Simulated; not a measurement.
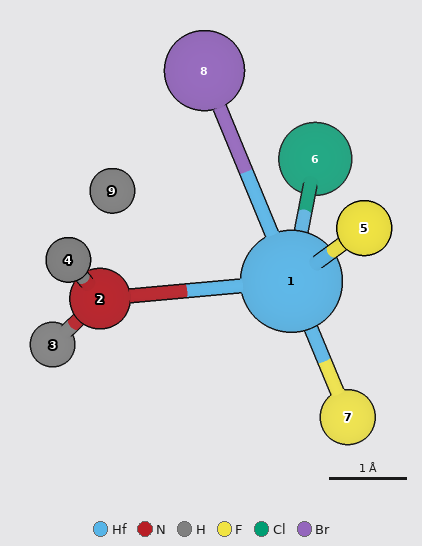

*The starting structure (ball-and-stick view, seen at a tilt; atoms are numbered from 1 in the order of the input). Sticks mark near contacts.*

Bond lengths as drawn: Br–Hf 3.00 Å, Cl–Hf 2.52 Å, F–Hf 1.98 Å, Hf–N 2.56 Å and H–N 1.06 Å.

# Geometry relaxation, with input and output: HfNH3BrClF2

System: HfNH3BrClF2.
Method: RKS PBE-D4/def2-SVP.

The input holds or restrains some coordinates. It belongs to a series of runs on one base structure; here: pulled along the bonds that form and break, towards end A. Figures and captions count atoms from 1; the log counts them from 0 in places.

**Input file**
```yaml
crystal:
  periodic: [false, false, false]
  atoms:
    - { symbol: Hf, position_ang: [0.0, 0.0, 0.0] }
    - { symbol: "N", position_ang: [0.0, 0.0, 2.56] }
    - { symbol: H, position_ang: [-0.877, -0.2713, 3.09] }
    - { symbol: H, position_ang: [0.877, 0.2713, 3.09] }
    - { symbol: F, position_ang: [1.8671, 0.0, -0.6593] }
    - { symbol: Cl, position_ang: [-1.1869, 2.0563, -0.8392] }
    - { symbol: F, position_ang: [-0.9326, -1.6157, -0.6593] }
    - { symbol: Br, position_ang: [1.1246, 2.6154, 0.946] }
    - { symbol: H, position_ang: [0.549, 1.2767, 2.2892] }
basis:
  gaussian: { orbitals: def2-SVP }
hamiltonian:
  xc: pbe
  dispersion: d4
relax:
  f_tol: 0.15
  max_steps: 25
  restrain:
    - { distance: [0, 7], at: 3.9, k: 30.0 }
    - { distance: [8, 1], at: 2.26, k: 30.0 }
    - { distance: [0, 1], at: 2.21, k: 30.0 }
    - { distance: [8, 7], at: 1.55, k: 30.0 }
```

Command:
```bash
dft run input.yaml --threads 4 --pin off --max-ram 5120MiB --backend cpu --events-out ev --progress --plain --runs-dir out
```

**Log**
```
The last accepted step is kept in [file] (removed where the run ends without a failure and the disk answers)
Engine: dft, aarch64-unknown-linux-gnu
Functional definition: PBE
  parameter kappa = 0.804
  parameter beta = 0.06672455060314922
  exchange = pbe_x(kappa = kappa, mu = beta*pi^2/3)
  correlation = pbe_c(beta = beta)
1496 factors; their error is unknown
mean field evaluation 1: about -90802.8300 eV, gradient 7.7e1 eV
mean field evaluation 2: about -90599.1332 eV, gradient 3.1e2 eV
mean field evaluation 4: about -90811.6948 eV, gradient 3.8e1 eV
mean field evaluation 8: about -90814.5716 eV, gradient 5.4e-1 eV
mean field evaluation 16: about -90814.4250 eV, gradient 3.5e-3 eV
mean field -90814.42497817 eV, -3337.3685617197 hartree, gradient 4.8e-5 eV, S^2 0.000000; 0 other end points of the search recorded, 0 dependent functions left out
the calculation of the forces begins
reference -90814.42505193 eV, -3337.3685644303 hartree; 46, 46 occupied and 93, 93 virtual orbitals, 1496 factors
relax step   1: F+E_penalty+E_count = -90814.65822013 eV  Δ(F+E_penalty+E_count) = +0.000e0 eV  max|allowed force component| = 2.432e0 eV/Å  E_restraint = 27.47299823 eV  max|allowed force component, restraints' pulls added| = 3.179e1 eV/Å  Δτ_max = 0.0000 Å  (32 SCF iters, accepted)
  distance Hf 0 - Br 7 = 3.0000 Å
  distance H 8 - N 1 = 1.4159 Å
  distance Hf 0 - N 1 = 2.5600 Å
  distance H 8 - Br 7 = 1.9818 Å
these checks for a lower state are left out or cut short: starts, cluster_reference, orbital_swaps, neighbouring_geometries, increment
1496 factors; their error is unknown
mean field -90814.42833591 eV, -3337.3686851143 hartree, gradient 1.3e-5 eV, S^2 0.000000; 0 other end points of the search recorded, 0 dependent functions left out
the calculation of the forces begins
reference -90814.42840891 eV, -3337.3686877968 hartree; 46, 46 occupied and 93, 93 virtual orbitals, 1496 factors
relax step   2: F+E_penalty+E_count = -90814.66021238 eV  Δ(F+E_penalty+E_count) = -1.992e-3 eV  max|allowed force component| = 4.139e0 eV/Å  E_restraint = 13.05940823 eV  max|allowed force component, restraints' pulls added| = 2.218e1 eV/Å  Δτ_max = 0.1949 Å  (44 SCF iters, accepted)
  distance Hf 0 - Br 7 = 3.2629 Å
  distance H 8 - N 1 = 1.6848 Å
  distance Hf 0 - N 1 = 2.4738 Å
  distance H 8 - Br 7 = 1.8036 Å
these checks for a lower state are left out or cut short: starts, cluster_reference, orbital_swaps, neighbouring_geometries, increment
1496 factors; their error is unknown
mean field evaluation 32: about -90814.3136 eV, gradient 6.4e1 eV
mean field -90814.62045234 eV, -3337.3757452629 hartree, gradient 2.1e-5 eV, S^2 0.000000; 0 other end points of the search recorded, 0 dependent functions left out
the calculation of the forces begins
reference -90814.62052493 eV, -3337.3757479307 hartree; 46, 46 occupied and 93, 93 virtual orbitals, 1496 factors
relax step   3: F+E_penalty+E_count = -90814.84825180 eV  Δ(F+E_penalty+E_count) = -1.880e-1 eV  max|allowed force component| = 5.083e0 eV/Å  E_restraint = 4.63048740 eV  max|allowed force component, restraints' pulls added| = 1.160e1 eV/Å  Δτ_max = 0.1922 Å  (37 SCF iters, accepted)
  distance Hf 0 - Br 7 = 3.4669 Å
  distance H 8 - N 1 = 1.9706 Å
  distance Hf 0 - N 1 = 2.3758 Å
  distance H 8 - Br 7 = 1.6493 Å
these checks for a lower state are left out or cut short: starts, cluster_reference, orbital_swaps, neighbouring_geometries, increment
1496 factors; their error is unknown
mean field -90815.35184506 eV, -3337.4026234495 hartree, gradient 1.5e-5 eV, S^2 0.000000; 0 other end points of the search recorded, 0 dependent functions left out
the calculation of the forces begins
reference -90815.35191767 eV, -3337.4026261179 hartree; 46, 46 occupied and 93, 93 virtual orbitals, 1496 factors
relax step   4: F+E_penalty+E_count = -90815.57589783 eV  Δ(F+E_penalty+E_count) = -7.276e-1 eV  max|allowed force component| = 4.074e0 eV/Å  E_restraint = 0.75271338 eV  max|allowed force component, restraints' pulls added| = 4.205e0 eV/Å  Δτ_max = 0.1949 Å  (37 SCF iters, accepted)
  distance Hf 0 - Br 7 = 3.6916 Å
  distance H 8 - N 1 = 2.1896 Å
  distance Hf 0 - N 1 = 2.2523 Å
  distance H 8 - Br 7 = 1.5538 Å
these checks for a lower state are left out or cut short: starts, cluster_reference, orbital_swaps, neighbouring_geometries, increment
1496 factors; their error is unknown
mean field -90816.24146042 eV, -3337.4353162109 hartree, gradient 1.2e-5 eV, S^2 0.000000; 0 other end points of the search recorded, 0 dependent functions left out
the calculation of the forces begins
reference -90816.24153353 eV, -3337.4353188979 hartree; 46, 46 occupied and 93, 93 virtual orbitals, 1496 factors
relax step   5: F+E_penalty+E_count = -90816.46530441 eV  Δ(F+E_penalty+E_count) = -8.894e-1 eV  max|allowed force component| = 1.471e0 eV/Å  E_restraint = 0.05976693 eV  max|allowed force component, restraints' pulls added| = 1.471e0 eV/Å  Δτ_max = 0.1948 Å  (37 SCF iters, accepted)
  distance Hf 0 - Br 7 = 3.8504 Å
  distance H 8 - N 1 = 2.2549 Å
  distance Hf 0 - N 1 = 2.1776 Å
  distance H 8 - Br 7 = 1.5286 Å
these checks for a lower state are left out or cut short: starts, cluster_reference, orbital_swaps, neighbouring_geometries, increment
1496 factors; their error is unknown
mean field -90816.47595210 eV, -3337.4439336214 hartree, gradient 1.0e-5 eV, S^2 0.000000; 0 other end points of the search recorded, 0 dependent functions left out
the calculation of the forces begins
reference -90816.47602632 eV, -3337.4439363489 hartree; 46, 46 occupied and 93, 93 virtual orbitals, 1496 factors
relax step   6: F+E_penalty+E_count = -90816.69656434 eV  Δ(F+E_penalty+E_count) = -2.313e-1 eV  max|allowed force component| = 1.555e0 eV/Å  E_restraint = 0.04930558 eV  max|allowed force component, restraints' pulls added| = 1.691e0 eV/Å  Δτ_max = 0.1945 Å  (37 SCF iters, accepted)
  distance Hf 0 - Br 7 = 3.8966 Å
  distance H 8 - N 1 = 2.2539 Å
  distance Hf 0 - N 1 = 2.1591 Å
  distance H 8 - Br 7 = 1.5245 Å
these checks for a lower state are left out or cut short: starts, cluster_reference, orbital_swaps, neighbouring_geometries, increment
1496 factors; their error is unknown
mean field evaluation 64: about -90816.4057 eV, gradient 3.0e1 eV
mean field -90816.61974649 eV, -3337.4492179676 hartree, gradient 1.1e-5 eV, S^2 0.000000; 0 other end points of the search recorded, 0 dependent functions left out
the calculation of the forces begins
reference -90816.61982141 eV, -3337.4492207211 hartree; 46, 46 occupied and 93, 93 virtual orbitals, 1496 factors
relax step   7: F+E_penalty+E_count = -90816.83639709 eV  Δ(F+E_penalty+E_count) = -1.398e-1 eV  max|allowed force component| = 1.606e0 eV/Å  E_restraint = 0.05858500 eV  max|allowed force component, restraints' pulls added| = 4.810e-1 eV/Å  Δτ_max = 0.2000 Å  (37 SCF iters, accepted)
  distance Hf 0 - Br 7 = 3.9032 Å
  distance H 8 - N 1 = 2.2519 Å
  distance Hf 0 - N 1 = 2.1559 Å
  distance H 8 - Br 7 = 1.5200 Å
these checks for a lower state are left out or cut short: starts, cluster_reference, orbital_swaps, neighbouring_geometries, increment
1496 factors; their error is unknown
mean field -90816.65881228 eV, -3337.4506536089 hartree, gradient 1.2e-5 eV, S^2 0.000000; 0 other end points of the search recorded, 0 dependent functions left out
the calculation of the forces begins
reference -90816.65888753 eV, -3337.4506563742 hartree; 46, 46 occupied and 93, 93 virtual orbitals, 1496 factors
relax step   8: F+E_penalty+E_count = -90816.87201222 eV  Δ(F+E_penalty+E_count) = -3.562e-2 eV  max|allowed force component| = 1.677e0 eV/Å  E_restraint = 0.06591002 eV  max|allowed force component, restraints' pulls added| = 1.743e-1 eV/Å  Δτ_max = 0.2000 Å  (37 SCF iters, accepted)
  distance Hf 0 - Br 7 = 3.8992 Å
  distance H 8 - N 1 = 2.2499 Å
  distance Hf 0 - N 1 = 2.1548 Å
  distance H 8 - Br 7 = 1.5148 Å
these checks for a lower state are left out or cut short: starts, cluster_reference, orbital_swaps, neighbouring_geometries, increment
1496 factors; their error is unknown
mean field -90816.66229462 eV, -3337.4507815828 hartree, gradient 1.4e-5 eV, S^2 0.000000; 0 other end points of the search recorded, 0 dependent functions left out
the calculation of the forces begins
reference -90816.66236981 eV, -3337.4507843457 hartree; 46, 46 occupied and 93, 93 virtual orbitals, 1496 factors
relax step   9: F+E_penalty+E_count = -90816.87507817 eV  Δ(F+E_penalty+E_count) = -3.066e-3 eV  max|allowed force component| = 1.594e0 eV/Å  E_restraint = 0.06244572 eV  max|allowed force component, restraints' pulls added| = 7.027e-2 eV/Å  Δτ_max = 0.1147 Å  (37 SCF iters, accepted)
  distance Hf 0 - Br 7 = 3.8983 Å
  distance H 8 - N 1 = 2.2494 Å
  distance Hf 0 - N 1 = 2.1572 Å
  distance H 8 - Br 7 = 1.5146 Å
1496 factors; their error is unknown
mean field evaluation 96: about -90692.9691 eV, gradient 2.3e2 eV
```

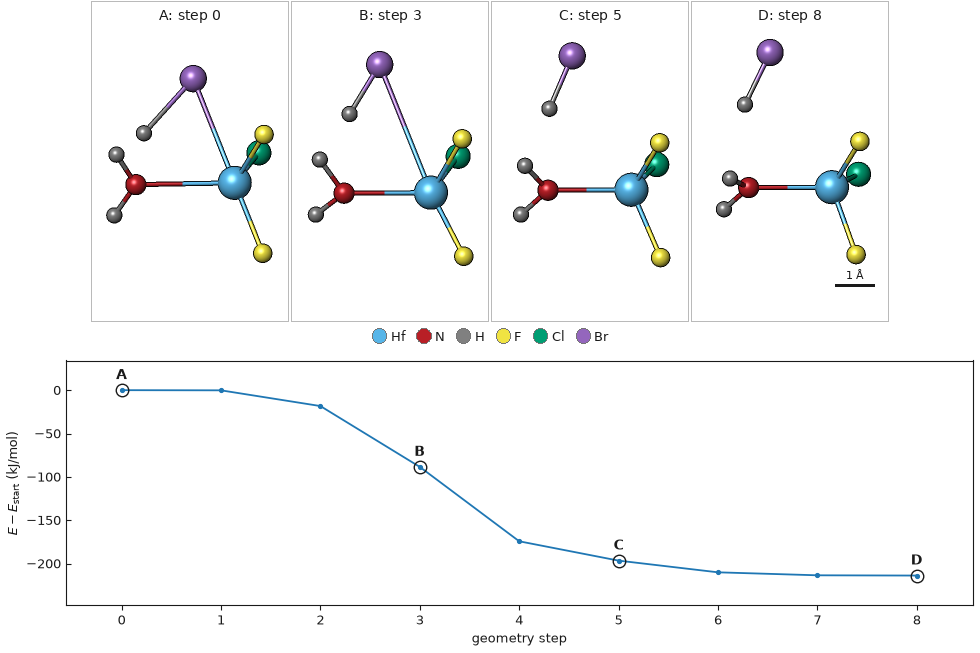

*Frames of the restrained relaxation (ball-and-stick view, seen at a tilt) above the curves, on which the letters mark them (the first geometry is step 0 here and step 1 in the log).*

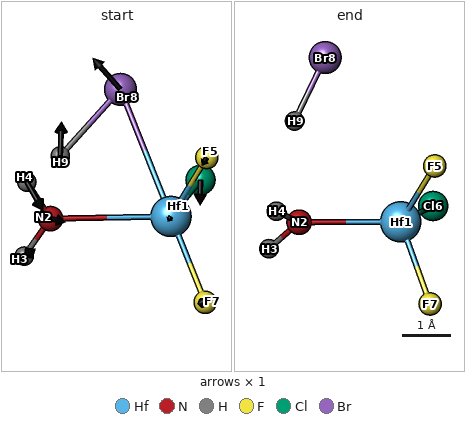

*Before (left) and after (right) the restrained relaxation, at one scale (ball-and-stick view, seen at a tilt). The black arrows give the displacements, at true length.*

Over 8 geometry steps the energy falls by 213.9 kJ/mol. The largest force component goes from 2.4 to 1.6 eV/Å. The atom that moves furthest after the best rigid fit is Br8 (0.90 Å). By element the largest moves are Br 0.90 Å, H 0.79 Å, Cl 0.56 Å, N 0.34 Å, F 0.24 Å, Hf 0.13 Å. Among the contacts that change: Hf1–Br8 3.000 → 3.898 Å, Br8–H9 1.982 → 1.515 Å, Hf1–N2 2.560 → 2.157 Å, Hf1–Cl6 2.518 → 2.361 Å. New bonds form: Br8–H9 (1.98 → 1.51 Å). Bonds break: Hf1–Br8 (3.00 → 3.90 Å). Among the angles that change: H3–N2–H4 120.0° → 108.4°, F5–Hf1–Cl6 109.5° → 117.0°, Hf1–N2–H3 120.0° → 124.9°. (Atoms are counted from 1 in the order of the input.)

```
mean field -90816.66229462 eV, -3337.4507815828 hartree, gradient 1.4e-5 eV, S^2 0.000000; 1 other end points of the search recorded, 0 dependent functions left out
the calculation of the forces begins
reference -90816.66236981 eV, -3337.4507843457 hartree; 46, 46 occupied and 93, 93 virtual orbitals, 1496 factors
Total energy: -90816.87515335 eV, -3337.4586039967 hartree
Atom 0 at    -0.075112    -0.082095     0.073844 Å, force     0.094840     0.096177     1.594490 eV/Å
Atom 1 at    -0.070319    -0.043789     2.230661 Å, force     0.141444     0.247595    -1.592910 eV/Å
Atom 2 at    -0.911213    -0.039131     2.820917 Å, force     0.007392     0.023960    -0.009730 eV/Å
Atom 3 at     0.715831    -0.401966     2.787556 Å, force    -0.018145    -0.014289     0.013374 eV/Å
Atom 4 at     1.731963    -0.101115    -0.541958 Å, force    -0.006374    -0.004905     0.008530 eV/Å
Atom 5 at    -1.499085     1.570152    -0.829259 Å, force    -0.019914    -0.000157     0.019650 eV/Å
Atom 6 at    -0.813769    -1.756095    -0.466200 Å, force    -0.033704    -0.026196    -0.009290 eV/Å
Atom 7 at     1.530395     3.161630     1.522052 Å, force    -0.518566    -0.832428     0.472023 eV/Å
Atom 8 at     0.812508     2.025108     2.219788 Å, force     0.353028     0.510243    -0.496138 eV/Å
Dipole moment:    -0.109721    -0.284608     0.544645 e Å
```

**Trajectory as extended XYZ (Å, eV, eV/Å), 9 frames, from step=1 to step=9**
```
9
Properties=species:S:1:pos:R:3:forces:R:3 step=1 energy=-90814.65822
Hf    0.0000    0.0000    0.0000    1.2210   2.1821   0.6296
N     0.0000    0.0000    2.5600    1.3872   1.4899  -2.4324
H    -0.8770   -0.2713    3.0900    1.2649   0.9761  -0.0461
H     0.8770    0.2713    3.0900   -0.7973  -2.0269   0.5344
F     1.8671    0.0000   -0.6593   -2.0992  -0.6449   0.3964
Cl   -1.1869    2.0563   -0.8392   -0.3486  -2.3205  -0.3164
F    -0.9326   -1.6157   -0.6593    0.7226   1.2606   0.6223
Br    1.1246    2.6154    0.9460    0.5685  -1.1206   1.6683
H     0.5490    1.2767    2.2892   -1.9193   0.2042  -1.0562
9
Properties=species:S:1:pos:R:3:forces:R:3 step=2 energy=-90814.66021
Hf   -0.0445   -0.1190    0.0275    2.3558   4.1393   1.5959
N    -0.0168   -0.0944    2.5010    1.6308   1.2352  -1.6414
H    -0.8727   -0.2663    3.0881    0.9224   0.4848  -0.2494
H     0.8553    0.2472    3.0805   -1.8464  -1.6169  -0.7612
F     1.8412   -0.0077   -0.6535   -2.4456  -0.7102   0.6706
Cl   -1.1881    2.0301   -0.8402    0.1400  -2.5162   0.1892
F    -0.9357   -1.6219   -0.6601   -0.3253  -0.5928  -0.1961
Br    1.1795    2.7207    1.0689    0.0476  -1.4555   1.8036
H     0.6030    1.4441    2.2052   -0.4793   1.0323  -1.4111
9
Properties=species:S:1:pos:R:3:forces:R:3 step=3 energy=-90814.84825
Hf   -0.0725   -0.2031    0.0652    2.9164   5.0829   2.0831
N    -0.0360   -0.2012    2.4407    1.7945   1.4435  -0.7718
H    -0.8659   -0.2652    3.0827    0.6752   0.0984  -0.5488
H     0.8212    0.2300    3.0564   -2.2955  -1.6501  -1.6412
F     1.8090   -0.0175   -0.6426   -2.4418  -0.7223   0.8458
Cl   -1.1813    1.9968   -0.8326    0.3745  -2.5018   0.4828
F    -0.9466   -1.6406   -0.6679   -1.0394  -1.7358  -0.7551
Br    1.2240    2.8179    1.1660   -0.1980  -1.4385   1.6823
H     0.6692    1.6156    2.1494    0.2140   1.4237  -1.3772
9
Properties=species:S:1:pos:R:3:forces:R:3 step=4 energy=-90815.57590
Hf   -0.0865   -0.2585    0.1112    1.9046   4.0743   1.3681
N    -0.0484   -0.2555    2.3632    1.4392   1.5177   0.1697
H    -0.8459   -0.2726    3.0524    0.4834  -0.1633  -0.8580
H     0.7734    0.1913    3.0035   -1.8967  -1.4947  -1.9004
F     1.7464   -0.0409   -0.6152   -1.7623  -0.6072   0.7729
Cl   -1.1640    1.9160   -0.8084    0.5033  -2.2240   0.6793
F    -0.9739   -1.6839   -0.6849   -0.7215  -1.1902  -0.4314
Br    1.2895    2.9613    1.2806   -0.2758  -1.1607   1.1528
H     0.7307    1.7756    2.1150    0.3258   1.2480  -0.9528
9
Properties=species:S:1:pos:R:3:forces:R:3 step=5 energy=-90816.46530
Hf   -0.1037   -0.2214    0.1103    0.5088   1.2489   1.3168
N    -0.0577   -0.2092    2.2874    0.9374   0.9159   0.4074
H    -0.8374   -0.2991    2.9859    0.3576  -0.0523  -0.8252
H     0.7575    0.1260    2.9315   -1.2442  -0.8879  -1.4710
F     1.6826   -0.0886   -0.5718   -0.3039  -0.2580   0.2150
Cl   -1.1492    1.7532   -0.7602    0.0019  -0.6770   0.2079
F    -0.9960   -1.7090   -0.6695   -0.1855  -0.2874   0.0491
Br    1.3661    3.0962    1.3983   -0.3873  -1.0670   0.7790
H     0.7591    1.8847    2.1057    0.3152   1.0647  -0.6791
9
Properties=species:S:1:pos:R:3:forces:R:3 step=6 energy=-90816.69656
Hf   -0.0827   -0.1643    0.0935    0.0838  -0.2922   1.5553
N    -0.0658   -0.1421    2.2524    1.3096   0.3865   0.1536
H    -0.8575   -0.2618    2.9195    0.2829   0.0807  -0.5179
H     0.8094   -0.0570    2.8905   -1.4760  -0.3149  -1.3314
F     1.7108   -0.1511   -0.5429    0.1052  -0.0853  -0.0005
Cl   -1.2205    1.6848   -0.7618   -0.2866   0.2057  -0.1288
F    -1.0009   -1.7066   -0.5991    0.1168   0.1965   0.1992
Br    1.4063    3.1663    1.4621   -0.4918  -1.0214   0.5885
H     0.7220    1.9644    2.1032    0.3561   0.8445  -0.5179
9
Properties=species:S:1:pos:R:3:forces:R:3 step=7 energy=-90816.83640
Hf   -0.0604   -0.1501    0.0645    0.0348   0.1112   1.6061
N    -0.0123   -0.1119    2.2195    0.1335   0.3509  -1.1373
H    -0.8298   -0.0835    2.8493    0.1362  -0.0932  -0.1628
H     0.8376   -0.2015    2.8071   -0.3101  -0.0585  -0.2746
F     1.7315   -0.1887   -0.5820    0.0796  -0.0912  -0.0336
Cl   -1.3202    1.6115   -0.8555   -0.0803   0.0691   0.0195
F    -1.0012   -1.7123   -0.5113    0.0698  -0.0300   0.0546
Br    1.4463    3.1231    1.5652   -0.6214  -0.8169   0.5550
H     0.6296    2.0462    2.2606    0.5580   0.5586  -0.6269
9
Properties=species:S:1:pos:R:3:forces:R:3 step=8 energy=-90816.87201
Hf   -0.0464   -0.0765    0.0682   -0.1722   0.0177   1.6770
N    -0.0565   -0.0440    2.2227    0.2544   0.2383  -1.5705
H    -0.8869   -0.1329    2.8199   -0.0338   0.0373  -0.0252
H     0.7590   -0.3780    2.7552   -0.0502   0.0469   0.0089
F     1.7578   -0.1524   -0.5466    0.0834  -0.0277  -0.0371
Cl   -1.4411    1.5929   -0.8490   -0.0015   0.0285   0.0141
F    -0.9013   -1.7173   -0.4030    0.0536   0.0052  -0.0590
Br    1.5242    3.1707    1.5491   -0.5954  -0.8140   0.4266
H     0.7124    2.0703    2.2008    0.4617   0.4678  -0.4348
9
Properties=species:S:1:pos:R:3:forces:R:3 step=9 energy=-90816.87508
Hf   -0.0751   -0.0821    0.0738    0.0948   0.0962   1.5945
N    -0.0703   -0.0438    2.2307    0.1414   0.2476  -1.5929
H    -0.9112   -0.0391    2.8209    0.0074   0.0240  -0.0097
H     0.7158   -0.4020    2.7876   -0.0181  -0.0143   0.0134
F     1.7320   -0.1011   -0.5420   -0.0064  -0.0049   0.0085
Cl   -1.4991    1.5702   -0.8293   -0.0199  -0.0002   0.0197
F    -0.8138   -1.7561   -0.4662   -0.0337  -0.0262  -0.0093
Br    1.5304    3.1616    1.5221   -0.5186  -0.8324   0.4720
H     0.8125    2.0251    2.2198    0.3530   0.5102  -0.4961
```

**Results in brief**

| quantity | value |
| --- | --- |
| outcome | converged under the restraints of the input |
| total energy | −90816.8752 eV |
| mean-field energy | −90816.6624 eV |
| largest force (length of the vector) at the end, held atoms and coordinates included | 1.618 eV/Å |
| hardware | 4 threads of Arm Neoverse V2, 24 GiB of memory available, shared host |
| wall time | 26 s (CPU time 98 s) |
| peak memory | 0.19 GiB |
